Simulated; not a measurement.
**SiNH6 radical: a reaction over two bond lengths**

Aim: map the energy of the system H₅NSi + H, spin multiplicity 2 over two coordinates, and find its wells, ridges and stiffness.

Method: UKS PBE0-D4/def2-SVP; program: unnamed code.

## 1. Reference run: SiNH6 radical, relaxed

The input, input.yaml:

```yaml
crystal:
  periodic: [false, false, false]
  atoms:
    - { symbol: H, position_ang: [0.26928, -1.247575, 1.006468] }
    - { symbol: "N", position_ang: [0.844583, -0.142296, 0.504352] }
    - { symbol: Si, position_ang: [-0.198355, 0.531543, -0.771553] }
    - { symbol: H, position_ang: [-0.410051, -1.803655, 1.43569] }
    - { symbol: H, position_ang: [0.862721, 0.463421, 1.345525] }
    - { symbol: H, position_ang: [-1.539358, 1.076812, -0.338826] }
    - { symbol: H, position_ang: [0.585683, 1.664165, -1.38435] }
    - { symbol: H, position_ang: [-0.414503, -0.542515, -1.797306] }
magnetization:
  spin_polarized: true
  initial_magnetization: 1
basis:
  gaussian: { orbitals: def2-SVP }
hamiltonian:
  xc: pbe0
  dispersion: d4
output:
  forces: true
relax:
  f_tol: 0.02
  max_steps: 120
  constraints: [{ distance: [0, 3] }, { distance: [0, 1] }]
  escape_saddle: false
```

On the command line:

```
> dft run input.yaml --threads 1 --pin off --max-ram 2560MiB --backend cpu --events-out ev --progress --plain --runs-dir out
```

The program printed, cut to the lines that bear on the results:

```text
Warning: RAYON_NUM_THREADS=1 ignored (pool sized by the plan → 1); use --threads N
[...]
Functional definition: PBE0
[...]
666 factors; integrals over basis functions are off by at most 2.9e-4 eV
[...]
mean field -9453.50375320 eV, -347.4098551152 hartree, gradient 5.4e-5 eV, S^2 0.762410; 0 other end points of the search recorded, 0 dependent functions left out
[...]
reference -9453.50377895 eV, -347.4098560615 hartree; 14, 13 occupied and 48, 49 virtual orbitals, 666 factors
relax step   1: F+E_penalty+E_count = -9453.59604072 eV  Δ(F+E_penalty+E_count) = +0.000e0 eV  max|allowed force component| = 3.095e-1 eV/Å  Δτ_max = 0.0000 Å  (27 SCF iters, accepted)
[...]
relax step   4: F+E_penalty+E_count = -9453.60586080 eV  Δ(F+E_penalty+E_count) = -2.816e-5 eV  max|allowed force component| = 6.018e-2 eV/Å  Δτ_max = 0.0204 Å  (27 SCF iters, accepted)
[...]
relax step   5: F+E_penalty+E_count = -9453.60612581 eV  Δ(F+E_penalty+E_count) = -2.650e-4 eV  max|allowed force component| = 1.151e-2 eV/Å  Δτ_max = 0.0094 Å  (27 SCF iters, accepted)
  distance H 0 - H 3 held at 0.977214 Å   reaction = +7.5986e-1 eV/Å
  distance H 0 - N 1 held at 1.343405 Å   reaction = +1.0021e0 eV/Å
666 factors; integrals over basis functions are off by at most 2.9e-4 eV
mean field -9453.51337474 eV, -347.4102087004 hartree, gradient 1.3e-5 eV, S^2 0.762322; 1 other end points of the search recorded, 0 dependent functions left out
[...]
reference -9453.51340033 eV, -347.4102096404 hartree; 14, 13 occupied and 48, 49 virtual orbitals, 666 factors
Total energy: -9453.60615139 eV, -347.4136181790 hartree
Atom 0 at     0.254542    -1.234306     0.995611 Å, force    -0.099394     0.403402    -0.039702 eV/Å
Atom 1 at     0.849894    -0.138501     0.496107 Å, force    -0.439609    -0.823503     0.368494 eV/Å
Atom 2 at    -0.187510     0.524332    -0.771426 Å, force    -0.011514    -0.005965     0.009471 eV/Å
Atom 3 at    -0.444983    -1.762447     1.427674 Å, force     0.542901     0.411789    -0.335900 eV/Å
Atom 4 at     0.889172     0.451282     1.334437 Å, force     0.003998     0.009209     0.009360 eV/Å
Atom 5 at    -1.524596     1.027472    -0.321590 Å, force    -0.008529     0.006740     0.002915 eV/Å
Atom 6 at     0.559636     1.672947    -1.369357 Å, force     0.005848     0.000910    -0.004962 eV/Å
Atom 7 at    -0.396155    -0.540879    -1.791458 Å, force     0.006298    -0.002582    -0.009676 eV/Å
Dipole moment:    -0.098926     0.166182     0.135643 e Å
```

Run time: 14 s. Hardware: 1 thread of Arm Neoverse V1, shared host; peak memory 0.14 GiB.

Step by step:

| step | energy from step 1 (eV) | largest force component (eV/Å) |
| --- | --- | --- |
| 1 | 0.0000 | 0.3095 |
| 2 | -0.0085 | 0.1170 |
| 3 | -0.0098 | 0.0359 |
| 4 | -0.0098 | 0.0602 |
| 5 | -0.0101 | 0.0115 |

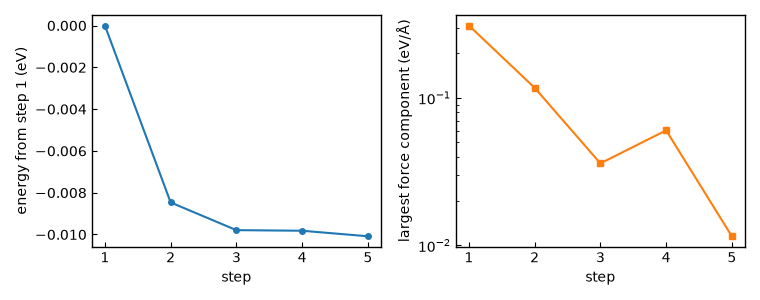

Energy and force, step by step.

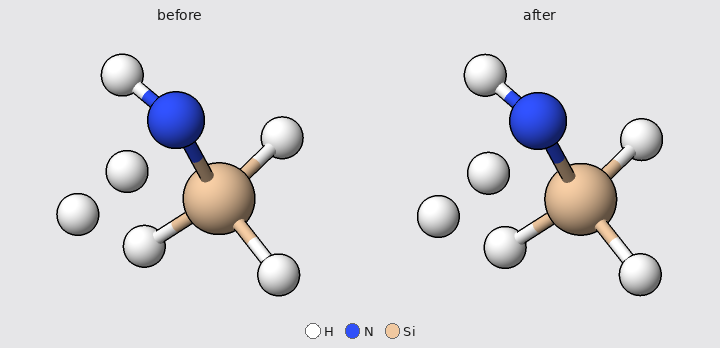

Before and after, at one scale.

Close pairs (by a distance rule), those that changed most:

| bond | before (Å) | after (Å) | change (Å) |
| --- | --- | --- | --- |
| N2–Si3 | 1.780 | 1.767 | -0.013 |
| Si3–H6 | 1.511 | 1.498 | -0.013 |
| Si3–H7 | 1.508 | 1.495 | -0.013 |
| Si3–H8 | 1.501 | 1.490 | -0.011 |
| N2–H5 | 1.037 | 1.026 | -0.011 |

## 2. Setting up the map

- distance H1–H4 (bond that forms): 12 values from 0.666 to 2.466 Å
- distance H1–N2 (bond that breaks): 12 values from 0.918 to 2.118 Å

Relaxed at each point: all other coordinates. Energies count from a guessed transition structure relaxed with its forming and breaking bonds held. Points are written as (first, second).

Below, 3 of the grid's runs; all are launched alike.

## 3. Point (2.264 Å, 1.983 Å)

The input, input.yaml:

```yaml
crystal:
  periodic: [false, false, false]
  atoms:
    - { symbol: H, position_ang: [0.59455, -1.322378, 1.191332] }
    - { symbol: "N", position_ang: [1.304947, 0.272649, 0.251376] }
    - { symbol: Si, position_ang: [-0.133579, 0.520933, -0.746588] }
    - { symbol: H, position_ang: [-1.498071, -2.157048, 1.414849] }
    - { symbol: H, position_ang: [1.267947, 0.799334, 1.132991] }
    - { symbol: H, position_ang: [-1.436243, 0.723563, -0.035334] }
    - { symbol: H, position_ang: [0.174998, 1.774962, -1.505366] }
    - { symbol: H, position_ang: [-0.274553, -0.612116, -1.703259] }
magnetization:
  spin_polarized: true
  initial_magnetization: 1
basis:
  gaussian: { orbitals: def2-SVP }
hamiltonian:
  xc: pbe0
  dispersion: d4
output:
  forces: true
relax:
  f_tol: 0.02
  max_steps: 50
  escape_saddle: false
  constraints: [{ distance: [0, 3] }, { distance: [0, 1] }]
```

On the command line:

```
> dft run input.yaml --threads 1 --pin off --max-ram 2560MiB --backend cpu --events-out ev --progress --plain --runs-dir out
```

The program printed, cut to the lines that bear on the results:

```text
Warning: RAYON_NUM_THREADS=1 ignored (pool sized by the plan → 1); use --threads N
[...]
[... 1 set-up line as earlier in the session ...]
[...]
663 factors; integrals over basis functions are off by at most 3.0e-4 eV
[...]
mean field -9450.07079334 eV, -347.2836961673 hartree, gradient 2.1e-5 eV, S^2 1.179997; 2 other end points of the search recorded, 0 dependent functions left out
[...]
reference -9450.07082300 eV, -347.2836972570 hartree; 14, 13 occupied and 48, 49 virtual orbitals, 663 factors
relax step   1: F+E_penalty+E_count = -9450.16254096 eV  Δ(F+E_penalty+E_count) = +0.000e0 eV  max|allowed force component| = 1.233e-1 eV/Å  Δτ_max = 0.0000 Å  (132 SCF iters, accepted)
[...]
relax step   6: F+E_penalty+E_count = -9450.17020069 eV  Δ(F+E_penalty+E_count) = -7.320e-5 eV  max|allowed force component| = 1.218e-2 eV/Å  Δτ_max = 0.0214 Å  (57 SCF iters, accepted)
[...]
reference -9450.07806257 eV, -347.2839633066 hartree; 14, 13 occupied and 48, 49 virtual orbitals, 663 factors
Total energy: -9450.17033798 eV, -347.2873543654 hartree
Atom 0 at     0.609447    -1.339102     1.218210 Å, force     0.429212     1.621567    -1.016038 eV/Å
Atom 1 at     1.300603     0.258908     0.269021 Å, force    -0.756754    -1.745673     1.028240 eV/Å
Atom 2 at    -0.131647     0.520868    -0.736869 Å, force    -0.005829     0.000180    -0.000194 eV/Å
Atom 3 at    -1.508248    -2.132132     1.328522 Å, force     0.327866     0.121509    -0.018484 eV/Å
Atom 4 at     1.288806     0.835263     1.120479 Å, force    -0.000615     0.003901     0.002930 eV/Å
Atom 5 at    -1.420122     0.726240     0.000825 Å, force     0.003729    -0.000124    -0.003673 eV/Å
Atom 6 at     0.143662     1.761894    -1.532280 Å, force     0.004301    -0.004528     0.004921 eV/Å
Atom 7 at    -0.282505    -0.632039    -1.667907 Å, force    -0.001909     0.003168     0.002298 eV/Å
Dipole moment:    -0.196675     0.084467     0.224381 e Å
```

Wall time 33 s (1 thread of Arm Neoverse V1, shared host); peak memory 0.15 GiB.

Relaxation path:

| step | energy from step 1 (eV) | largest force component (eV/Å) |
| --- | --- | --- |
| 1 | 0.0000 | 0.1233 |
| 2 | -0.0005 | 0.1600 |
| 3 | -0.0072 | 0.0381 |
| 4 | -0.0074 | 0.0178 |
| 5 | -0.0076 | 0.0155 |
| 6 | -0.0077 | 0.0122 |
| 7 | -0.0078 | 0.0070 |

Distances of close pairs at the start and the end, largest changes first:

| bond | before (Å) | after (Å) | change (Å) |
| --- | --- | --- | --- |
| Si3–H7 | 1.498 | 1.500 | +0.002 |
| N2–Si3 | 1.768 | 1.770 | +0.001 |
| Si3–H6 | 1.498 | 1.499 | +0.001 |
| N2–H5 | 1.028 | 1.028 | +0.001 |
| Si3–H8 | 1.490 | 1.490 | -0.000 |

That is 332 kJ/mol from the zero.

## 4. Grid point (0.880 Å, 0.918 Å)

The input, input.yaml:

```yaml
crystal:
  periodic: [false, false, false]
  atoms:
    - { symbol: H, position_ang: [0.273093, -1.052268, 0.940811] }
    - { symbol: "N", position_ang: [0.594859, -0.263291, 0.599189] }
    - { symbol: Si, position_ang: [-0.221404, 0.496867, -0.737902] }
    - { symbol: H, position_ang: [-0.196447, -1.672935, 1.351548] }
    - { symbol: H, position_ang: [0.918999, 0.35182, 1.339752] }
    - { symbol: H, position_ang: [-1.563205, 1.094522, -0.430265] }
    - { symbol: H, position_ang: [0.629105, 1.595851, -1.283877] }
    - { symbol: H, position_ang: [-0.435002, -0.550667, -1.779252] }
magnetization:
  spin_polarized: true
  initial_magnetization: 1
basis:
  gaussian: { orbitals: def2-SVP }
hamiltonian:
  xc: pbe0
  dispersion: d4
output:
  forces: true
relax:
  f_tol: 0.02
  max_steps: 50
  escape_saddle: false
  constraints: [{ distance: [0, 3] }, { distance: [0, 1] }]
```

On the command line:

```
> dft run input.yaml --threads 1 --pin off --max-ram 2560MiB --backend cpu --events-out ev --progress --plain --runs-dir out
```

The program printed:

```text
Warning: RAYON_NUM_THREADS=1 ignored (pool sized by the plan → 1); use --threads N
The last accepted step is kept in <dir> (removed where the run ends without a failure and the disk answers)
Engine: dft, aarch64-unknown-linux-gnu
[... 1 set-up line as earlier in the session ...]
  parameter a = 0.25
  parameter kappa = 0.804
  parameter beta = 0.06672455060314922
  exchange = (1 - a)*pbe_x(kappa = kappa, mu = beta*pi^2/3) + a*exact_x
  correlation = pbe_c(beta = beta)
657 factors; integrals over basis functions are off by at most 3.4e-4 eV
mean field evaluation 1: about -9447.9293 eV, gradient 3.4e1 eV
mean field evaluation 2: about -9441.5407 eV, gradient 4.9e1 eV
mean field evaluation 4: about -9452.5627 eV, gradient 5.3e-1 eV
mean field evaluation 8: about -9452.5713 eV, gradient 1.8e-2 eV
mean field evaluation 16: about -9452.5714 eV, gradient 2.4e-5 eV
mean field -9452.57135398 eV, -347.3755900756 hartree, gradient 2.4e-5 eV, S^2 0.752685; 0 other end points of the search recorded, 0 dependent functions left out
the calculation of the forces begins
reference -9452.57138131 eV, -347.3755910802 hartree; 14, 13 occupied and 48, 49 virtual orbitals, 657 factors
relax step   1: F+E_penalty+E_count = -9452.66229655 eV  Δ(F+E_penalty+E_count) = +0.000e0 eV  max|allowed force component| = 2.088e-1 eV/Å  Δτ_max = 0.0000 Å  (25 SCF iters, accepted)
  distance H 0 - H 3 held at 0.880000 Å   reaction = -5.0291e0 eV/Å
  distance H 0 - N 1 held at 0.918000 Å   reaction = -9.8364e0 eV/Å
these checks for a lower state are left out or cut short: starts, cluster_reference, orbital_swaps, neighbouring_geometries, increment
657 factors; integrals over basis functions are off by at most 3.4e-4 eV
mean field -9452.57776098 eV, -347.3758255289 hartree, gradient 2.8e-5 eV, S^2 0.752712; 0 other end points of the search recorded, 0 dependent functions left out
the calculation of the forces begins
reference -9452.57778826 eV, -347.3758265312 hartree; 14, 13 occupied and 48, 49 virtual orbitals, 657 factors
relax step   2: F+E_penalty+E_count = -9452.66875558 eV  Δ(F+E_penalty+E_count) = -6.459e-3 eV  max|allowed force component| = 9.100e-2 eV/Å  Δτ_max = 0.0289 Å  (26 SCF iters, accepted)
  distance H 0 - H 3 held at 0.880000 Å   reaction = -4.9600e0 eV/Å
  distance H 0 - N 1 held at 0.918000 Å   reaction = -9.7381e0 eV/Å
these checks for a lower state are left out or cut short: starts, cluster_reference, orbital_swaps, neighbouring_geometries, increment
657 factors; integrals over basis functions are off by at most 3.4e-4 eV
mean field -9452.57925450 eV, -347.3758804145 hartree, gradient 1.2e-5 eV, S^2 0.752721; 0 other end points of the search recorded, 0 dependent functions left out
the calculation of the forces begins
reference -9452.57928176 eV, -347.3758814164 hartree; 14, 13 occupied and 48, 49 virtual orbitals, 657 factors
relax step   3: F+E_penalty+E_count = -9452.67024202 eV  Δ(F+E_penalty+E_count) = -1.486e-3 eV  max|allowed force component| = 5.375e-2 eV/Å  Δτ_max = 0.0107 Å  (23 SCF iters, accepted)
  distance H 0 - H 3 held at 0.880000 Å   reaction = -4.9358e0 eV/Å
  distance H 0 - N 1 held at 0.918000 Å   reaction = -9.7189e0 eV/Å
these checks for a lower state are left out or cut short: starts, cluster_reference, orbital_swaps, neighbouring_geometries, increment
657 factors; integrals over basis functions are off by at most 3.4e-4 eV
mean field evaluation 32: about -9452.5801 eV, gradient 1.6e-5 eV
mean field -9452.58014070 eV, -347.3759129816 hartree, gradient 1.7e-5 eV, S^2 0.752724; 0 other end points of the search recorded, 0 dependent functions left out
the calculation of the forces begins
reference -9452.58016795 eV, -347.3759139831 hartree; 14, 13 occupied and 48, 49 virtual orbitals, 657 factors
relax step   4: F+E_penalty+E_count = -9452.67112431 eV  Δ(F+E_penalty+E_count) = -8.823e-4 eV  max|allowed force component| = 1.473e-2 eV/Å  Δτ_max = 0.0156 Å  (23 SCF iters, accepted)
  distance H 0 - H 3 held at 0.880000 Å   reaction = -4.9161e0 eV/Å
  distance H 0 - N 1 held at 0.918000 Å   reaction = -9.7137e0 eV/Å
657 factors; integrals over basis functions are off by at most 3.4e-4 eV
mean field -9452.58014070 eV, -347.3759129816 hartree, gradient 1.7e-5 eV, S^2 0.752724; 1 other end points of the search recorded, 0 dependent functions left out
the calculation of the forces begins
reference -9452.58016795 eV, -347.3759139831 hartree; 14, 13 occupied and 48, 49 virtual orbitals, 657 factors
Total energy: -9452.67115156 eV, -347.3792575692 hartree
Atom 0 at     0.279044    -1.040350     0.926887 Å, force    -0.890023    -4.872843     1.224259 eV/Å
Atom 1 at     0.606909    -0.251936     0.589793 Å, force     3.474714     8.346880    -3.556304 eV/Å
Atom 2 at    -0.232827     0.493013    -0.745942 Å, force     0.014727     0.004123     0.009671 eV/Å
Atom 3 at    -0.183324    -1.661004     1.345700 Å, force    -2.585514    -3.467399     2.334209 eV/Å
Atom 4 at     0.899642     0.338755     1.364504 Å, force    -0.005763    -0.006553    -0.007581 eV/Å
Atom 5 at    -1.566427     1.100826    -0.426047 Å, force    -0.001232    -0.001488     0.002236 eV/Å
Atom 6 at     0.642996     1.580637    -1.273924 Å, force    -0.006880    -0.000210    -0.009265 eV/Å
Atom 7 at    -0.446016    -0.560042    -1.780967 Å, force    -0.000031    -0.002509     0.002774 eV/Å
Dipole moment:     0.004638     0.114846     0.167377 e Å
```

Run time: 12 s. Hardware: 1 thread of Arm Neoverse V1, shared host; peak memory 0.14 GiB.

The steps of the relaxation:

| step | energy from step 1 (eV) | largest force component (eV/Å) |
| --- | --- | --- |
| 1 | 0.0000 | 0.2088 |
| 2 | -0.0065 | 0.0910 |
| 3 | -0.0079 | 0.0538 |
| 4 | -0.0088 | 0.0147 |

Distances of close pairs at the start and the end, largest changes first:

| bond | before (Å) | after (Å) | change (Å) |
| --- | --- | --- | --- |
| N2–Si3 | 1.741 | 1.745 | +0.004 |
| N2–H5 | 1.016 | 1.017 | +0.001 |
| Si3–H6 | 1.501 | 1.500 | -0.001 |
| Si3–H8 | 1.492 | 1.492 | -0.001 |
| Si3–H7 | 1.493 | 1.493 | -0.000 |
| H1–N2 | 0.918 | 0.918 | +0.000 |

Energy on the map's scale: 90 kJ/mol.

## 5. Point (2.466 Å, 0.978 Å)

The input, input.yaml:

```yaml
crystal:
  periodic: [false, false, false]
  atoms:
    - { symbol: H, position_ang: [0.82955, -1.015053, 0.755256] }
    - { symbol: "N", position_ang: [0.871139, -0.085304, 0.454718] }
    - { symbol: Si, position_ang: [-0.204694, 0.517095, -0.760711] }
    - { symbol: H, position_ang: [-1.17003, -2.033345, 1.777957] }
    - { symbol: H, position_ang: [1.184035, 0.506235, 1.215951] }
    - { symbol: H, position_ang: [-1.611223, 0.815589, -0.321944] }
    - { symbol: H, position_ang: [0.3854, 1.792681, -1.267177] }
    - { symbol: H, position_ang: [-0.284178, -0.498, -1.854045] }
magnetization:
  spin_polarized: true
  initial_magnetization: 1
basis:
  gaussian: { orbitals: def2-SVP }
hamiltonian:
  xc: pbe0
  dispersion: d4
output:
  forces: true
relax:
  f_tol: 0.02
  max_steps: 50
  escape_saddle: false
  constraints: [{ distance: [0, 3] }, { distance: [0, 1] }]
```

On the command line:

```
> dft run input.yaml --threads 1 --pin off --max-ram 2560MiB --backend cpu --events-out ev --progress --plain --runs-dir out
```

The program printed, cut to the lines that bear on the results:

```text
Warning: RAYON_NUM_THREADS=1 ignored (pool sized by the plan → 1); use --threads N
[...]
[... 1 set-up line as earlier in the session ...]
[...]
662 factors; integrals over basis functions are off by at most 5.1e-4 eV
[...]
mean field -9454.11629243 eV, -347.4323655165 hartree, gradient 5.5e-5 eV, S^2 0.750110; 0 other end points of the search recorded, 0 dependent functions left out
[...]
reference -9454.11632173 eV, -347.4323665933 hartree; 14, 13 occupied and 48, 49 virtual orbitals, 662 factors
relax step   1: F+E_penalty+E_count = -9454.20043789 eV  Δ(F+E_penalty+E_count) = +0.000e0 eV  max|allowed force component| = 1.183e-1 eV/Å  Δτ_max = 0.0000 Å  (26 SCF iters, accepted)
[...]
relax step   4: F+E_penalty+E_count = -9454.20474059 eV  Δ(F+E_penalty+E_count) = -4.332e-4 eV  max|allowed force component| = 2.551e-2 eV/Å  Δτ_max = 0.0170 Å  (21 SCF iters, accepted)
[...]
reference -9454.11967603 eV, -347.4324898617 hartree; 14, 13 occupied and 48, 49 virtual orbitals, 662 factors
Total energy: -9454.20615123 eV, -347.4356677666 hartree
Atom 0 at     0.892338    -1.089485     0.663607 Å, force    -0.006711    -1.785686     0.430085 eV/Å
Atom 1 at     0.907394    -0.139497     0.431700 Å, force     0.023354     1.797970    -0.439855 eV/Å
Atom 2 at    -0.198803     0.481450    -0.747041 Å, force    -0.000056     0.004967    -0.008352 eV/Å
Atom 3 at    -1.207909    -1.698981     1.803183 Å, force    -0.018405    -0.006241     0.013405 eV/Å
Atom 4 at     1.156435     0.428470     1.233383 Å, force    -0.001232    -0.006606    -0.003548 eV/Å
Atom 5 at    -1.631678     0.615546    -0.311263 Å, force     0.005700     0.000241    -0.003578 eV/Å
Atom 6 at     0.263722     1.844061    -1.151369 Å, force    -0.003062    -0.011106     0.004960 eV/Å
Atom 7 at    -0.181500    -0.441666    -1.922194 Å, force     0.000412     0.006459     0.006883 eV/Å
Dipole moment:     0.047265    -0.090762     0.264396 e Å
```

It took 33 s on 1 thread of Arm Neoverse V1, shared host; peak memory 0.13 GiB.

On the map this point reads −58 kJ/mol.

(Part 1 of 2 ends here.)
